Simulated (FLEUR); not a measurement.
# 1 ML Co on Os(0001), fcc site, 1 substrate layers: parallel and opposed starts, part 3 of 3

Wanted: the moments of 1 ML Co on Os(0001), fcc site, 1 substrate layers and the energy of each order that was tried.

FLEUR MaX-R8.1; PBE; all-electron FLAPW film, Dirac cores, scalar-relativistic bands.

So far, largest spin moment in the muffin-tin sphere (μB): step 2 (run 1 (ferro +)) 1.81; step 3 (order 2, typed as antiferro q=(0,1/2,0) +-) 1.63.

### Step 6. Spin–orbit coupling, moments along z

Level of this step: PBE; all-electron FLAPW film, Dirac cores, scalar-relativistic bands with spin-orbit coupling (FLEUR).

Spin–orbit coupling ties the spins to the lattice and lets orbital moments form.

A new self-consistent run of the start ferro +, with the moments along z.

The input, inp.xml:

```
<?xml version="1.0" encoding="UTF-8" standalone="no"?>
<fleurInput fleurInputVersion="0.39">
   <comment>
      CoOs
   </comment>
   <calculationSetup>
      <cutoffs Kmax="3.6" Gmax="10.8" GmaxXC="10.8" numbands="71"/>
      <scfLoop itmax="120" minDistance="0.00002" maxIterBroyd="15" imix="Anderson" alpha="0.03" precondParam="0.0" spinf="2.0" sdNocoIR="T"/>
      <coreElectrons ctail="T" frcor="F" kcrel="0" coretail_lmax="0"/>
      <xcFunctional name="pbe" relativisticCorrections="F"/>
      <magnetism jspins="2"/>
      <soc l_soc="T" theta="0.0" phi="0.0" spav="F"/>
      <expertModes spex="0" secvar="F"/>
      <geometryOptimization l_f="F" forcealpha="1.0" forcemix="BFGS" epsdisp="0.00001" epsforce="0.00001"/>
      <ldaU l_linMix="F" mixParam="0.05" spinf="1.0"/>
   </calculationSetup>
   <cell>
      <bzIntegration valenceElectrons="31.0" mode="hist" fermiSmearingEnergy="0.00183747">
         <kPointListSelection listName="default-1"/>
         <xi:include xmlns:xi="http://www.w3.org/2001/XInclude" href="kpts.xml"> </xi:include>
      </bzIntegration>
      <xi:include xmlns:xi="http://www.w3.org/2001/XInclude" href="sym.xml"> </xi:include>
      <filmLattice scale="1.0" dVac="9.44" dTilda="11.94">
         <bravaisMatrixFilm>
            <row-1>    5.1667001356448914     0.0000000143052268</row-1>
            <row-2>   -2.5833500802096001     4.4744935640505812</row-2>
         </bravaisMatrixFilm>
         <vacuumEnergyParameters vacuum="1" spinUp="-.25" spinDown="-.25"/>
         <vacuumEnergyParameters vacuum="2" spinUp="-.25" spinDown="-.25"/>
      </filmLattice>
   </cell>
   <atomSpecies>
      <species name="Osmium (Os)" element="Os" atomicNumber="76">
         <mtSphere radius="2.35" gridPoints="777" logIncrement="0.017"/>
         <atomicCutoffs lmax="8" lnonsphr="6"/>
         <electronConfig flipSpins="F">
            <coreConfig>(1s1/2) (2s1/2) (2p1/2) (2p3/2) (3s1/2) (3p1/2) (3p3/2) (4s1/2) (3d3/2) (3d5/2) (4p1/2) (4p3/2) (5s1/2) (4d3/2) (4d5/2) (4f5/2) (4f7/2)</coreConfig>
            <valenceConfig>(5p1/2) (5p3/2) (6s1/2) (5d3/2) (5d5/2)</valenceConfig>
            <stateOccupation state="(5d3/2)" spinUp="1.200000" spinDown="1.200000"/>
            <stateOccupation state="(5d5/2)" spinUp="1.800000" spinDown="1.800000"/>
         </electronConfig>
         <energyParameters s="6" p="6" d="5" f="5"/>
         <lo type="SCLO" l="1" n="5" eDeriv="0"/>
      </species>
      <species name="Cobalt (Co2.000" element="Co" atomicNumber="27">
         <mtSphere radius="2.35" gridPoints="777" logIncrement="0.016"/>
         <atomicCutoffs lmax="8" lnonsphr="6"/>
         <electronConfig flipSpins="F">
            <coreConfig>(1s1/2) (2s1/2) (2p1/2) (2p3/2)</coreConfig>
            <valenceConfig>(3s1/2) (3p1/2) (3p3/2) (4s1/2) (3d3/2) (3d5/2)</valenceConfig>
            <stateOccupation state="(3d3/2)" spinUp="1.5" spinDown="1.3"/>
            <stateOccupation state="(3d5/2)" spinUp="3.0" spinDown="1.2"/>
         </electronConfig>
         <energyParameters s="4" p="4" d="3" f="4"/>
         <lo type="SCLO" l="0" n="3" eDeriv="0"/>
         <lo type="SCLO" l="1" n="3" eDeriv="0"/>
      </species>
   </atomSpecies>
   <atomGroups>
      <atomGroup species="Osmium (Os)">
         <filmPos label="                   1">.0000000000 .0000000000 -1.9722794132</filmPos>
         <force calculate="T" relaxXYZ="TTT"/>
      </atomGroup>
      <atomGroup species="Cobalt (Co2.000">
         <filmPos label="                   2">-1.000/3.000 1.000/3.000 1.9722794132</filmPos>
         <force calculate="T" relaxXYZ="TTT"/>
      </atomGroup>
   </atomGroups>
   <output dos="F" band="F" slice="F">
      <bandDOS minEnergy="-.5*Htr" maxEnergy="0.5*Htr" sigma="0.015" storeEVData="T"/>
      <plotting iplot="0" polar="F">
         <plot TwoD="T" vec1="  1.0  0.0  0.0" vec2="  0.0  1.0  0.0" vec3="  0.0  0.0  1.0" zero="  0.0  0.0 -0.5" file="plot"/>
      </plotting>
      <moessbauerParams electricFieldGradient="F" isomerShift="F" coreHyperfine="F" valenceHyperfine="F"/>
   </output>
</fleurInput>
```

The input, crystal.txt:

```
CoOs
&input film=T cartesian=F /
2.73409996739  0.00000000757  0.00000000000
-1.36704999025  2.36780002446  0.00000000000
0.00000000000  0.00000000000  1.00000000000
1.8897261246
1.0 1.0 1.0

2
76 0.00000000000  0.00000000000  -1.97227941323
27 0.66666666667  0.33333333333  1.97227941323 : 2.000

&soc 0.0000000 0.0000000 /
&kpt div1=12 div2=12 div3=1 gamma=T /
```

On the command line:

```bash
$ OMP_NUM_THREADS=1 inpgen -f crystal.txt > inpgen.log  # inp.xml is then edited as shown
$ OMP_NUM_THREADS=1 mpirun -n 2 fleur_MPI > fleur.log
```

What it wrote:

```text
[banner, memory and clock lines left out]
Welcome to FLEUR        (www.flapw.de)
      MaX-Release 8.1          (www.max-centre.eu)

 ========== k-point set info ==========
 Selected k-point list: default-1
 k-point list type: mesh
 12 x 12 x 1
 Number of k points: 50

 [... set-up left out ...]
 Iteration:     1   Distance:      14.28154234 me/bohr^3
 Iteration:     2   Distance:      14.34152388 me/bohr^3
 Iteration:     3   Distance:      14.13151800 me/bohr^3
 Iteration:     4   Distance:       8.17066670 me/bohr^3
 Iteration:     5   Distance:       7.29855426 me/bohr^3
 Iteration:     6   Distance:       3.68809994 me/bohr^3
 Iteration:     7   Distance:       3.28081147 me/bohr^3
 Iteration:     8   Distance:       1.69034393 me/bohr^3
 Iteration:     9   Distance:       1.64020013 me/bohr^3
 Iteration:    10   Distance:       0.87671492 me/bohr^3
[... 18 iterations left out ...]
 Iteration:    29   Distance:       0.00091166 me/bohr^3
 Iteration:    30   Distance:       0.00083066 me/bohr^3
 Iteration:    31   Distance:       0.00081445 me/bohr^3
 Iteration:    32   Distance:       0.00068252 me/bohr^3
 Iteration:    33   Distance:       0.00019082 me/bohr^3
 Iteration:    34   Distance:       0.00015492 me/bohr^3
 Iteration:    35   Distance:       0.00004591 me/bohr^3
 Iteration:    36   Distance:       0.00004435 me/bohr^3
 Iteration:    37   Distance:       0.00002915 me/bohr^3
 Iteration:    38   Distance:       0.00000834 me/bohr^3

 ********************************************************************
 Run finished successfully
 Stop message:
   all done
 ********************************************************************

--- out.xml (last complete iteration) ---
<iteration numberForCurrentRun="   38" overallNumber="   38">
         [... left out ...]
         <bandgap value="0.0000000000" units="eV"/>
         <sumValenceSingleParticleEnergies value="-36.7864553410" units="Htr"/>
         <FermiEnergy value="-0.1716988006" units="Htr"/>
         [... left out ...]
         <magneticMomentsInMTSpheres units="muBohr">
            <globalMagMoment atomType="1" vec="0.00000   0.00000   0.10887"/>
            <globalMagMoment atomType="2" vec="0.00000   0.00000   1.80405"/>
         </magneticMomentsInMTSpheres>
         <orbitalMomentsInMTSpheres units="muBohr">
            <globalMagMoment atomType="1" vec="0.00000   0.00000   0.01405"/>
            <globalMagMoment atomType="2" vec="0.00000   0.00000   0.12361"/>
         </orbitalMomentsInMTSpheres>
         [... left out ...]
         <totalEnergy value="   -18675.4053208140" units="Htr">
            <sumOfEigenvalues value="   -11457.8667145497">
               <coreElectrons value="-11421.0802592087"/>
               <valenceElectrons value="-36.7864553410"/>
            </sumOfEigenvalues>
         [... left out ...]
            <freeEnergy value="-18675.4060764900"/>
            <extrapolationTo0K value="-18675.4056986520"/>
         </totalEnergy>
         <densityConvergence units="me/bohr^3">
            <chargeDensity spin="1" distance="0.0000049839"/>
            <chargeDensity spin="2" distance="0.0000049920"/>
            <overallChargeDensity distance="0.0000083411"/>
            <spinDensity distance="0.0000054723"/>
         </densityConvergence>
      </iteration>
```

The job ended after 2.6 min (2 MPI ranks of Arm Neoverse V1, shared host; peak memory 0.26 GiB; 5.2 min of CPU time).

Spin moment in the muffin-tin sphere by atom:

| atom | spin moment in the muffin-tin sphere (μB) |
| --- | --- |
| Os1 | 0.11 |
| Co2 | 1.80 |

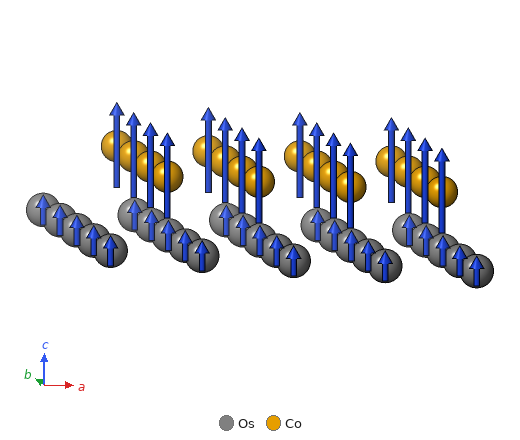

Spin moment in the muffin-tin sphere as arrows, the longest 1.80 μB. Up and down stand for the sign. Arrows give size and sign along the axis of quantisation, drawn up and down the page. Each arrow also spans its atom, so small moments look longer than they are. 4×4×1 cells are drawn. Some periodic images of atoms are drawn too.

Numbers from this step:

```
free energy                                                       : -508183.6880 eV
program's band gap on this mesh (in a metal only a level spacing) : 0 eV
magnetization                                                     : 1.859 μB
final state                                                       : ferromagnetic
orbital moment along the spin                                     : 0.1236 μB
```

Orbital moment in the sphere, along the spin axis by atom:

| atom | orbital moment in the sphere, along the spin axis (μB) |
| --- | --- |
| Os1 | 0.014 |
| Co2 | 0.124 |

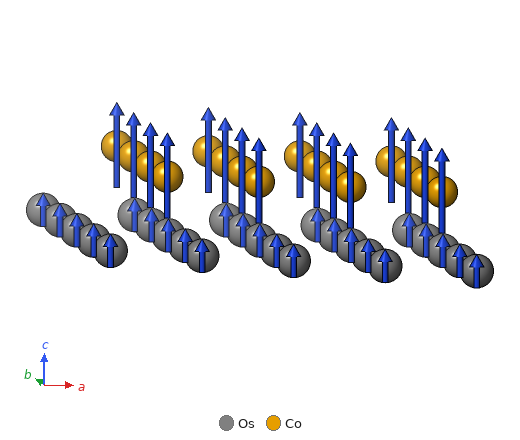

Orbital moment in the sphere, along the spin axis as arrows, the longest 0.124 μB. Up and down stand for the sign. Arrows give size and sign along the axis of quantisation, drawn up and down the page. Each arrow also spans its atom, so small moments look longer than they are. 4×4×1 cells are drawn. Some periodic images of atoms are drawn too.

### Step 7. Summary of results

- lowest state found: ferromagnetic (typed ferro +)
- largest site spin moment: 1.81 μB
- next finished state: antiferromagnetic, 133 meV a seeded atom higher
- energy gained by spin polarisation: 260 meV a seeded atom
- orbital moment on the atom of largest spin, along its spin (spin–orbit run): 0.124 μB

In words: The lowest state found is ferromagnetic, reached from the start ferro +, with moments up to 1.81 μB. The next finished state costs 133 meV a seeded atom. The orbital moment is parallel to the spin, as Hund's third rule has it for a shell over half filled. Only 3 starts were tried; other patterns of signs, canted and longer-period orders were not. With one substrate layer the cell is a free-standing, unrelaxed film and no surface; fcc and hcp sites are then the same.

[Logs and program files are shortened in this print: banners, set-up blocks, solver, clock and traceback lines can be left out without a mark of their own.]

[Logs are printed without paths, hosts, clocks, repeated set-up lines and the standing remarks that a program may print on its own settings, such as how far it seeks lower states.]

[Hosts, paths, dates, database ids (printed as entryN), source tags and the programs' standing remarks are cut or masked in the printed files.]

[Where a cell is said to come from a database of computed structures, the database is the Materials Project.]
